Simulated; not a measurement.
## What SrBe3 (built on the sites of a database entry of Ca3Pb) distorts into

Which phase does SrBe3 (built on the sites of a database entry of Ca3Pb) fall into along its unstable mode, and how much energy does it gain?

Calculated with an electronic-structure code; DFT PBEsol, scalar-relativistic, plane waves, norm-conserving pseudopotentials.

The structure was built from a prototype and need not be the compound's stable phase.

**1. Set-up**

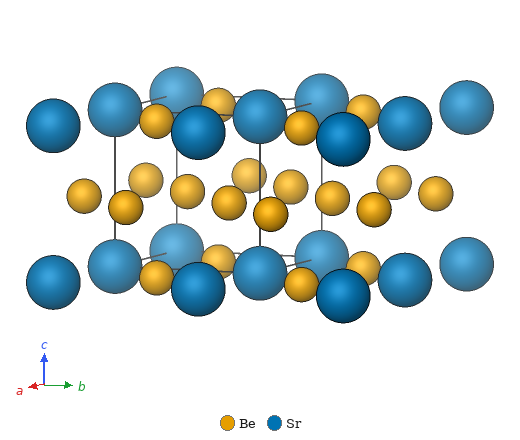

Start, viewed slightly off an axis; beryllium orange, strontium blue. 2×2×1 cells are drawn. Some periodic images of atoms are drawn too.

Coordinates:

```cif
data_structure
_symmetry_space_group_name_H-M 'Pm-3m'
_symmetry_Int_Tables_number 221
_cell_length_a 4.1890
_cell_length_b 4.1890
_cell_length_c 4.1890
_cell_angle_alpha 90.000
_cell_angle_beta 90.000
_cell_angle_gamma 90.000
_cell_volume 73.51
loop_
_atom_site_label
_atom_site_type_symbol
_atom_site_symmetry_multiplicity
_atom_site_Wyckoff_symbol
_atom_site_fract_x
_atom_site_fract_y
_atom_site_fract_z
_atom_site_occupancy
Be1 Be 3 c 0.00000 0.50000 0.50000 1
Sr1 Sr 1 a 0.00000 0.00000 0.00000 1
```

**2. The dispersion**

The cell comes from relaxations at this level that are not shown. Stability and thermal properties need the whole zone. Linear response on a 2×2×2 q mesh gives force constants as far as a supercell of that size would.

The input, input.yaml:

```yaml
crystal:
  lattice:
    - [4.1890090279, 0.0, 0.0]
    - [0.0, 4.1890090279, 0.0]
    - [0.0, 0.0, 4.1890090279]
  atoms:
    - { symbol: Be, position: [0.0, 0.5, 0.5] }
    - { symbol: Be, position: [0.5, 0.5, 0.0] }
    - { symbol: Be, position: [0.5, 0.0, 0.5] }
    - { symbol: Sr, position: [0.0, 0.0, 0.0] }
kpoints:
  mp_grid: { grid: [10, 10, 10] }
hamiltonian:
  xc: pbesol
  pseudopotentials: { kind: nc }
scf:
  occupations: { method: methfessel_paxton, width: 0.15 }
output:
  eigenvalues: true
phonons:
  method: dfpt
  qmesh: [2, 2, 2]
  temperatures: { t_max: 1000, t_step: 50 }
  qpath:
    path:
      - [[0.0, 0.0, 0.0], [0.0, 0.5, 0.0], [0.5, 0.5, 0.0], [0.0, 0.0, 0.0], [0.5, 0.5, 0.5], [0.0, 0.5, 0.0]]
      - [[0.5, 0.5, 0.5], [0.5, 0.5, 0.0]]
    npoints: 10
```

Launch:

```console
dft run input.yaml --threads 4 --pin off --max-ram 7168MiB --backend cpu --events-out ev --progress --plain --runs-dir out
```

Numbers of over 12 decimals in the logs are rounded to 6 here.

The program printed:

```text
Engine: dft, aarch64-unknown-linux-gnu
Pseudopotentials: kind: nc
Pseudopotential: Be, nc, valence charge 4, recommended cutoff 1197.300995 eV (normal), Be.nc.paw (PseudoDojo's, or run here from an input of PseudoDojo's: the run reads no file of this project's for it)
Pseudopotential: Sr, nc, valence charge 10, recommended cutoff 925.187132 eV (normal), Sr.nc.paw (PseudoDojo's, or run here from an input of PseudoDojo's: the run reads no file of this project's for it)
Functional definition: PBEsol
  exchange = pbesol_x
  correlation = pbesol_c
Crystal: 4 atoms, lattice volume = 73.508 Å³
Basis set: ecut = 1197.300995 eV, 6931 PW (Γ), exchange–correlation on 96×96×96 points (8 copies of the dense FFT grid, shifted against one another)
Bands: 15, of which v1, the nominal top of the filled ones, is band 11 counted from 1 (10 counted from 0)
Symmetry: 48 space group operations
k-points: 56 of 1000
Non-local potential: Be, projectors of the file, l = 0: 2, l = 1: 2
Non-local potential: Sr, projectors of the file, l = 0: 2, l = 1: 2, l = 2: 2
Initial density: superposition of atomic densities (chi_scale 0.1, normalization cell, long waves kept (reshape's long-wave potential 0.00 eV rms))
Initial wavefunctions: pseudopotential atomic-orbital guess
Functional: x = pbesol(κ = 0.804, μ = 0.123457), c = pbesol(β = 0.046)
SCF iter   1: F=—  HF=-2059.908684 eV  |F-HF|=—  |Δ(HF+E_count)|=         —  Δρ=2.86e-2  dr2=7.30e-1  ethr=3.10e-3  ⟨swp⟩=6.1  Hψ=5408  notcnv=0
preconditioner: auto → Kerker (q_TF=auto, 2.231 Å⁻¹)  [metal: Δε(μ)=0.009 eV  Ē_g=4.249 eV  σ=0.150 eV  W_gap=0.05  n_scr=18 (ndim 8)  ℏωp=12.2 eV  f_vac=0.000  D(μ)=3.92/eV (n_scr^D=32)]
SCF iter   2: F=—  HF=-2059.739555 eV  |F-HF|=—  |Δ(HF+E_count)|=   1.69e-1  S|Δr|=    0.00e0  Δρ=1.53e-2  dr2=2.86e-1  ethr=3.10e-3  ⟨swp⟩=1.3  Hψ=1308  notcnv=0
SCF iter   3: F=—  HF=-2059.632815 eV  |F-HF|=—  |Δ(HF+E_count)|=   1.07e-1  S|Δr|=    0.00e0  Δρ=2.74e-3  dr2=2.23e-3  ethr=1.30e-3  ⟨swp⟩=3.1  Hψ=1443  notcnv=0
SCF iter   4: F=—  HF=-2059.632999 eV  |F-HF|=—  |Δ(HF+E_count)|=   1.84e-4  S|Δr|=    0.00e0  Δρ=3.80e-4  dr2=8.44e-5  ethr=1.02e-5  ⟨swp⟩=2.1  Hψ=1301  notcnv=0
SCF iter   5: F=—  HF=-2059.633010 eV  |F-HF|=—  |Δ(HF+E_count)|=   1.08e-5  S|Δr|=    0.00e0  Δρ=9.22e-5  dr2=6.10e-6  ethr=3.84e-7  ⟨swp⟩=2.2  Hψ=1304  notcnv=0
SCF iter   6: F=—  HF=-2059.633010 eV  |F-HF|=—  |Δ(HF+E_count)|=   3.48e-7  S|Δr|=    0.00e0  Δρ=1.35e-5  dr2=8.24e-8  ethr=2.77e-8  ⟨swp⟩=1.1  Hψ=868  notcnv=0
SCF iter   7: F=—  HF=-2059.633102 eV  |F-HF|=—  |Δ(HF+E_count)|=   9.17e-5  S|Δr|=    0.00e0  Δρ=2.50e-6  dr2=3.78e-9  ethr=3.75e-10  ⟨swp⟩=2.2  Hψ=1329  notcnv=0
SCF iter   8: F=—  HF=-2059.633102 eV  |F-HF|=—  |Δ(HF+E_count)|=  4.95e-10  S|Δr|=    0.00e0  Δρ=3.82e-7  dr2=9.05e-11  ethr=1.72e-11  ⟨swp⟩=2.5  Hψ=1424  notcnv=0
SCF iter   9: F=-2059.633102 eV  HF=-2059.633102 eV  |F-HF|=9.09e-13  |Δ(HF+E_count)|=  5.00e-12  S|Δr|=    0.00e0  Δρ=8.24e-8  dr2=4.25e-12  ethr=1.00e-12  ⟨swp⟩=8.5  Hψ=5093  notcnv=0
the search or the solves at the SCF's close seem to have found levels that the self-consistency loop had missed (the run counts 2). By its estimate they hold under 1e-12 electrons; where the run keeps them, the occupations were computed again with them
SCF 1 converged in 9 iterations: F = -2059.633102 eV  dr2 = 4.25e-12
Initial density: read from a saved state, or passed on in memory by an earlier SCF of this step, an earlier step, the calling program or the single point that the run made first
iter 1 solved again at ethr=5.49e-8 eV; its pass at ethr=3.10e-3 eV (dr2=1.21e-5 eV) is discarded
SCF iter   1: F=—  HF=-2059.633012 eV  |F-HF|=—  |Δ(HF+E_count)|=         —  Δρ=5.48e-7  dr2=1.63e-10  ethr=5.49e-8  ⟨swp⟩=4.3  Hψ=8519  notcnv=0
eigensolver tolerance schedule: the retry pair's looser diagonalisation over-reported the residual by 74208.51 of it (diagonalisation noise at an unbounded share of the residual, at the tolerance the schedule requests for it); recorded, not acted on — ethr = c·dr2/N_el stays at c = 1.0e-1
preconditioner: auto → Kerker (q_TF=auto, 2.231 Å⁻¹)  [metal: Δε(μ)=0.029 eV  Ē_g=4.326 eV  σ=0.150 eV  W_gap=0.16  n_scr=18 (ndim 8)  ℏωp=12.2 eV  f_vac=0.000  D(μ)=3.31/eV (n_scr^D=26)]
SCF iter   2: F=—  HF=-2059.633102 eV  |F-HF|=—  |Δ(HF+E_count)|=   8.97e-5  S|Δr|=    0.00e0  Δρ=2.75e-7  dr2=2.91e-11  ethr=1.00e-12  ⟨swp⟩=4.1  Hψ=2384  notcnv=0
SCF iter   3: F=—  HF=-2059.633102 eV  |F-HF|=—  |Δ(HF+E_count)|=  2.27e-12  S|Δr|=    0.00e0  Δρ=1.92e-7  dr2=1.61e-11  ethr=1.00e-12  ⟨swp⟩=5.2  Hψ=3085  notcnv=0
SCF iter   4: F=-2059.633102 eV  HF=-2059.633102 eV  |F-HF|=1.36e-12  |Δ(HF+E_count)|=  4.09e-12  S|Δr|=    0.00e0  Δρ=7.77e-8  dr2=3.74e-12  ethr=1.00e-12  ⟨swp⟩=2.2  Hψ=1699  notcnv=0
SCF 2 converged in 4 iterations: F = -2059.633102 eV  dr2 = 3.74e-12
phonons: the bands overlap, so this run is a metal and interpolates without the dipole-dipole term. If the crystal is really an insulator or semiconductor, its LO-TO splitting is missing
NSCF: frozen V_eff on 56 k-points
WARN: eigensolver did not converge (k=45): 1 band(s) unlocked after 2 eigensolves, warm-restarted (20 sweeps on the last) at ethr=1.09e-12 eV (storage-precision floor; scheduled 1.00e-12 eV) (lowest unlocked band 14, counted from 0; max residual 1.59e-5 eV among the unlocked bands, 1.59e-5 eV over every band; other slots of this pass that fall short are told together in one closing line; warning suppressed until the next SCF loop or pass starts)
WARN: eigensolver did not converge in 5 slots of this pass, the one above among them; of largest residual over every band (k=48): 1 band(s) unlocked (lowest unlocked band 14, counted from 0; max residual 1.69e-4 eV among the unlocked bands, 1.69e-4 eV over every band); of lowest unlocked band (k=45): band 14
NSCF: frozen V_eff on 216 k-points
DFPT response loops at q = (0, 0, 0) (fractional): preconditioner auto → Kerker (q_TF=auto, 2.231 Å⁻¹) (partly filled bands, converged f_vac=0.000); β = 1.00, the filter's whole step (`scf.mixing.beta` (0.50) is not read by the response loops under this deck's `scf.mixing.preconditioner`; to damp them name `kerker` or `kerker_dos`, under which they read `scf.mixing.beta`, and type it under 1.00, their step now; both keys bind the ground state too); Broyden in place of MSR1
NSCF: frozen V_eff on 432 k-points
DFPT response loops at q = (0, 0, -0.5) (fractional): mixed as the last ones told, above
NSCF: frozen V_eff on 432 k-points
DFPT response loops at q = (0, -0.5, -0.5) (fractional): mixed as the last ones told, above
NSCF: frozen V_eff on 432 k-points
DFPT response loops at q = (-0.5, -0.5, -0.5) (fractional): mixed as the last ones told, above
SCF converged after 9 iterations
Stability not checked: this state was not tested for a lower state beside it, because cold or Methfessel-Paxton smearing, or corrected tetrahedra, fill the levels in a way that the test cannot read (fill_not_monotonic; see scf.lower_state_search)
Free energy (F): -2059.633102 eV
Harris-Foulkes:  -2059.633102 eV  (|F-HF|=9.09e-13)
Internal energy: -2059.634117 eV  (E = F + TS)
E sigma→0 (E₀):  -2059.633355 eV
Entropy (-TS):   0.001015 eV (0.254 meV/atom)
Fermi energy:    5.807480 eV
--- Per-component energies (eV) ---
  E_band       = -655.727798
  E_kinetic    = 951.273795
  E_local      = -1187.483118  (includes V_loc(G=0)·N_el)
  E_nonlocal   = -693.849092
  E_hartree    = 343.516186
  E_xc         = -414.953526
  E_vxc        = -412.701749  (∫ρ·V_xc dr)
  E_ewald      = -1058.138362
  E_smearing   = 0.001015  (= −TS)
  E_closure    = 0.000000  (closes the sum)
  Σ components = -2059.633102   (vs F -2059.633102, Δ=0.00e0)
--- Band table (eV; the first three rows and the last of 56) ---
  k-point 0: bands = [... 7 lower, -0.5106, 5.5304, 5.5304, 6.1760, 6.1760, 6.1760, 10.5904, 10.5904]
  k-point 1: bands = [... 7 lower, -0.4149, 4.9729, 5.5709, 6.1585, 6.1585, 6.6632, 9.8396, 9.8396]
  k-point 2: bands = [... 7 lower, -0.1359, 4.1168, 5.6863, 6.1006, 6.1006, 7.3996, 9.2612, 9.2612]
  k-point 55: bands = [... 7 lower, 3.8022, 3.8022, 3.8022, 3.8560, 5.6287, 5.6287, 5.6287, 11.5379]
--- Phonons (Γ-DFPT): 3 representative perturbations + reference (Σ response iterations 9) ---
  ASR residual: 5.416e-5 → 0.000e0 eV/Å²; symmetrization residual: 1.752e-6 eV/Å²
  ASR residual per site (eV/Å²): 3.04e-5 3.04e-5 3.04e-5 5.42e-5
  Γ frequencies (cm⁻¹): -311.38 -311.38 -311.38 0.00 0.00 0.00 301.90 301.90 301.90 327.50 327.50 327.50
--- Phonons (arbitrary-q DFPT): 4 irreducible q on the 2×2×2 mesh ---
  q = [0.0000, 0.0000, 0.0000] (star 1, of the zone-centre solve; hermiticity 5.02e-7, symmetrization 1.08e-14): -311.38 -311.38 -311.38 -0.00 -0.00 0.00 301.90 301.90 301.90 327.50 327.50 327.50
  q = [0.0000, 0.0000, -0.5000] (star 3, 7 solved perturbations in 1332 linear systems a pass and spin channel, the states on 216 of 1000 k-point pairs; hermiticity 1.46e-7, symmetrization 7.28e-8, the responses' own estimated error 3.9e-5 eV/Å²): -320.69 -320.69 -292.74 74.96 74.96 161.08 239.10 246.98 277.64 277.64 283.68 283.68
  q = [0.0000, -0.5000, -0.5000] (star 3, 7 solved perturbations in 1332 linear systems a pass and spin channel, the states on 216 of 1000 k-point pairs; hermiticity 8.58e-8, symmetrization 2.85e-8, the responses' own estimated error 3.6e-5 eV/Å²): -360.07 -329.65 -259.52 -68.42 -68.42 -59.25 146.62 221.24 221.24 268.87 268.87 382.01
  q = [-0.5000, -0.5000, -0.5000] (star 1, 3 solved perturbations in 468 linear systems a pass and spin channel, the states on 216 of 1000 k-point pairs; hermiticity 7.74e-8, symmetrization 3.99e-11, the responses' own estimated error 2.4e-5 eV/Å²): -357.18 -184.51 -184.51 -184.51 -177.13 -177.13 255.56 255.56 255.56 391.55 391.55 391.55
  sum rule: each row above includes the acoustic sum rule's correction from the zone centre's row sums; it moved no ω² by more than (0.96 cm⁻¹)²
  mesh force constants: q→R imaginary residual 1.61e-17; ASR residual 5.416e-5 → 0.000e0 eV/Å²; symmetrization residual 3.997e-15 eV/Å²
  interpolated dispersion: 62 rows × 12 modes
  density of states and harmonic sums: on the 16×16×16 q-mesh, interpolated from the force constants of a 2×2×2 supercell (no non-analytic term)
  largest difference from the sums on the solved wave vectors: F 1.01e-1 eV, S 1.34e-4 and C_V 3.24e-5 eV/K
  zero-point energy: 0.110528 eV/cell   skipped modes (ω ≤ 0): 742, of them read as no rigid motion or as one in doubt: 739 (4.498e0 modes/cell left out, lowest -363.61 cm⁻¹)   left out of the sums: 3.75e-1 of the cell's modes: C_V's classical limit lies that fraction below 3 k_B per atom; for a crystal, a wire or a layer, F and S can be off by more, and a phonons.interpolated_qmesh denser along its periods is the remedy for the sampling
```

Wall time 4.4 min (4 threads of Arm Neoverse V2, shared host); peak memory 2.3 GiB; 17 min of CPU time.

Reading the cycles: dr2 is the Hartree energy of the density residual (eV), the measure of convergence; HF is the Harris–Foulkes estimate of the energy, which meets the free energy F at convergence.

Numbers from this step:

```
volume per atom                                         : 18.38 Å³
gap on the k-mesh                                       : 0 eV
sum-rule residual before enforcement                    : 5.42e-5 eV/Å²
lowest frequency on the path                            : -363.6 cm⁻¹
point group                                             : m-3m
highest frequency on the path or at a solved wavevector : 391.6 cm⁻¹
highest optical mode at the zone centre (no LO-TO term) : 327.5 cm⁻¹
lowest optical zone-centre mode                         : -311.4 cm⁻¹
lowest mode on the q mesh (acoustic modes at Γ apart)   : -360.1 cm⁻¹
```

Frequencies (cm⁻¹) solved at each irreducible wavevector; negative means imaginary. Frequencies by wavevector, by row:

```tsv
q in reciprocal lattice units	star	mode 1	mode 2	mode 3	mode 4	mode 10	mode 11	mode 12
0 0 0	1	-311.4	-311.4	-311.4	0	327.5	327.5	327.5
0 0 -0.5	3	-320.7	-320.7	-292.7	75	277.6	283.7	283.7
0 -0.5 -0.5	3	-360.1	-329.6	-259.5	-68.4	268.9	268.9	382
-0.5 -0.5 -0.5	1	-357.2	-184.5	-184.5	-184.5	391.6	391.6	391.6
```

Interpolated from a 2×2×2 q mesh, rough between the solved points. Phonon branches along the path, in cm⁻¹:

```tsv
point	branch 1	branch 2	branch 3	branch 4	branch 9	branch 10	branch 11	branch 12
Γ	-311	-311	-311	0	302	328	328	328
X	-321	-321	-293	75	278	278	284	284
M	-360	-330	-260	-68	221	269	269	382
Γ	-311	-311	-311	0	302	328	328	328
R	-357	-184	-184	-184	256	392	392	392
X	-321	-321	-293	75	278	278	284	284
jump to R	-357	-184	-184	-184	256	392	392	392
M	-360	-330	-260	-68	221	269	269	382
```

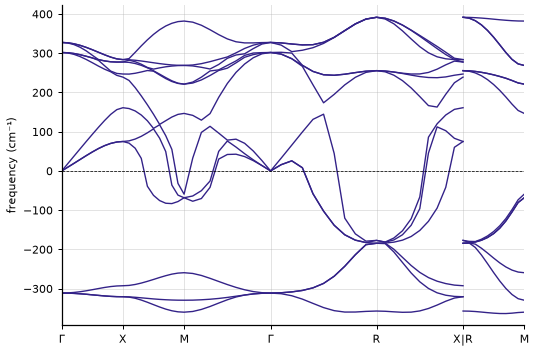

Phonon branches along the path.

Symmetry leaves 4 wavevectors to solve. The lowest mode among them, the acoustic zeros apart, lies at q = (0, -0.5, -0.5) and is imaginary, 360.1i cm⁻¹, so the energy falls along it. Between them the interpolated path dips to 364i cm⁻¹.

**3. The mode frozen in, largest atomic shift 0 Å**

The mode followed lies at q = (-0.5, -0.5, -0.5) with frequency 357.2i cm⁻¹, one of the unstable modes though not the softest. At small amplitude the distorted cell has space group no. 225 by a symmetry search on the positions. The undistorted cell that holds it gives the zero of energy on the same k mesh.

System of this step: SrBe3 (built on the sites of a database entry of Ca3Pb). The structure is cubic, space group Pm-3m (No. 221). Conventional cell: a = 4.189 Å, b = 4.189 Å, c = 4.189 Å, α = 90.00°, β = 90.00°, γ = 90.00°. Nearest to Be lie 8 Be at 2.96 Å and 4 Sr at 2.96 Å. Nearest to Sr lie 12 Be at 2.96 Å. Farther neighbours are not listed.

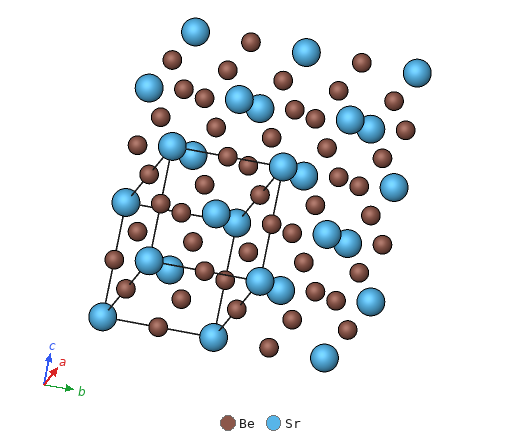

The cell of this step (beryllium brown, strontium blue). 1×2×2 cells are drawn. Some periodic images of atoms are drawn too.

The input, input.yaml:

```yaml
crystal:
  lattice:
    - [4.1890090279, 4.1890090279, 0.0]
    - [4.1890090279, 0.0, 4.1890090279]
    - [4.1890090279, 0.0, -4.1890090279]
  atoms:
    - { symbol: Be, position: [0.5, 0.5, 0.0] }
    - { symbol: Be, position: [0.5, 0.0, 0.5] }
    - { symbol: Be, position: [0.5, 0.0, 1.0] }
    - { symbol: Be, position: [0.5, 0.5, 0.5] }
    - { symbol: Be, position: [0.0, 0.5, 0.0] }
    - { symbol: Be, position: [0.0, 0.0, 0.5] }
    - { symbol: Sr, position: [0.0, 0.0, 0.0] }
    - { symbol: Sr, position: [0.0, 0.5, 0.5] }
kpoints:
  mp_grid: { grid: [8, 8, 8] }
hamiltonian:
  xc: pbesol
  pseudopotentials: { kind: nc }
scf:
  occupations: { method: methfessel_paxton, width: 0.15 }
output:
  forces: true
  stress: true
  eigenvalues: true
```

The program printed:

```text
[...]
Crystal: 8 atoms, lattice volume = 147.016 Å³
Basis set: ecut = 1197.300995 eV, 13803 PW (Γ), exchange–correlation on 144×144×144 points (8 copies of the dense FFT grid, shifted against one another)
Bands: 30, of which v1, the nominal top of the filled ones, is band 22 counted from 1 (21 counted from 0)
Symmetry: 96 space group operations
[...]
k-points: 29 of 512
[...]
k-point 0: bands = [... 18 lower, 3.8533, 5.5314, 5.5314, 5.6292, 5.6292, 5.6292, 6.1752, 6.1752, ... 4 higher]
  k-point 1: bands = [... 18 lower, 4.5873, 5.2161, 5.2161, 5.5717, 5.6651, 5.6651, 5.8838, 6.6037, ... 4 higher]
  k-point 2: bands = [... 18 lower, 4.6094, 4.8268, 4.8268, 5.2803, 5.7955, 5.7955, 6.2457, 7.1799, ... 4 higher]
  k-point 28: bands = [... 18 lower, 4.6403, 4.6403, 5.4475, 5.4475, 6.3016, 6.3016, 7.6927, 7.6927, ... 4 higher]
[key lines of the parts left out:]
SCF converged after 7 iterations
Free energy (F): -4119.240040 eV
Fermi energy:    5.811515 eV
P = ⅓ Tr σ = 0.0270 GPa (0.270 kbar)
```

The job ended after 5.9 s (4 threads; peak memory 1.1 GiB; 23 s of CPU time).

This step gave:

- pressure: 0.02698 GPa
- energy from the undistorted cell: 0 meV/atom

The run ends at a pressure of 0.03 GPa.

**4. The mode frozen in, largest atomic shift 0.6 Å**

The atoms are moved along the unstable eigenvector, the largest shift by 0.6 Å, with the cell fixed.

input.yaml, the sections that differ from step 3:

```yaml
crystal:
  lattice:
    - [4.1890090279, 4.1890090279, 0.0]
    - [4.1890090279, 0.0, 4.1890090279]
    - [4.1890090279, 0.0, -4.1890090279]
  atoms:
    - { symbol: Be, position: [0.5, 0.4283840168, -0.0716159832] }
    - { symbol: Be, position: [0.5, 0.0716159832, 0.5716159832] }
    - { symbol: Be, position: [0.5, 0.0716159832, 0.9283840168] }
    - { symbol: Be, position: [0.5, 0.4283840168, 0.5716159832] }
    - { symbol: Be, position: [0.1432319663, 0.4283840168, -0.0716159832] }
    - { symbol: Be, position: [-0.1432319663, 0.0716159832, 0.5716159832] }
    - { symbol: Sr, position: [0.0, 0.0, 0.0] }
    - { symbol: Sr, position: [0.0, 0.5, 0.5] }
# kpoints, hamiltonian, scf, output: as in step 3
```

The program printed:

```text
[...]
Crystal: 8 atoms, lattice volume = 147.016 Å³
Basis set: ecut = 1197.300995 eV, 13803 PW (Γ), exchange–correlation on 144×144×144 points (8 copies of the dense FFT grid, shifted against one another)
Bands: 30, of which v1, the nominal top of the filled ones, is band 22 counted from 1 (21 counted from 0)
Symmetry: 48 space group operations
[...]
k-points: 29 of 512
[...]
k-point 0: bands = [... 18 lower, 2.7760, 5.2346, 5.2346, 5.2346, 5.6262, 5.6262, 6.7725, 6.7725, ... 4 higher]
  k-point 1: bands = [... 18 lower, 3.4413, 5.1256, 5.2387, 5.2387, 5.5553, 5.5553, 6.4917, 6.9998, ... 4 higher]
  k-point 2: bands = [... 18 lower, 3.8946, 5.1160, 5.1807, 5.1807, 5.5708, 5.5708, 5.9568, 7.4432, ... 4 higher]
  k-point 28: bands = [... 18 lower, 4.0064, 4.7795, 4.7795, 5.6121, 5.8484, 6.6229, 6.9087, 6.9087, ... 4 higher]
[key lines of the parts left out:]
SCF converged after 8 iterations
Free energy (F): -4121.423081 eV
Fermi energy:    5.599701 eV
P = ⅓ Tr σ = 5.8734 GPa (58.734 kbar)
```

Run time: 6.8 s. Hardware: 4 threads; peak memory 1.1 GiB; 26 s of CPU time.

This step gave:

```
pressure                         : 5.873 GPa
energy from the undistorted cell : -273.4 meV/atom
```

The energy, extrapolated to zero smearing, is -273.44 meV/atom against the undistorted cell.

The run ends at a pressure of 5.87 GPa, with forces up to 0.19 eV/Å.

(Continued in part 2 of 3.)

[Logs are printed without paths, hosts, clocks, repeated set-up lines and the standing remarks that a program may print on its own settings, such as how far it seeks lower states.]

[Hosts, paths, dates, database ids (printed as entryN), source tags and the programs' standing remarks are cut or masked in the printed files.]
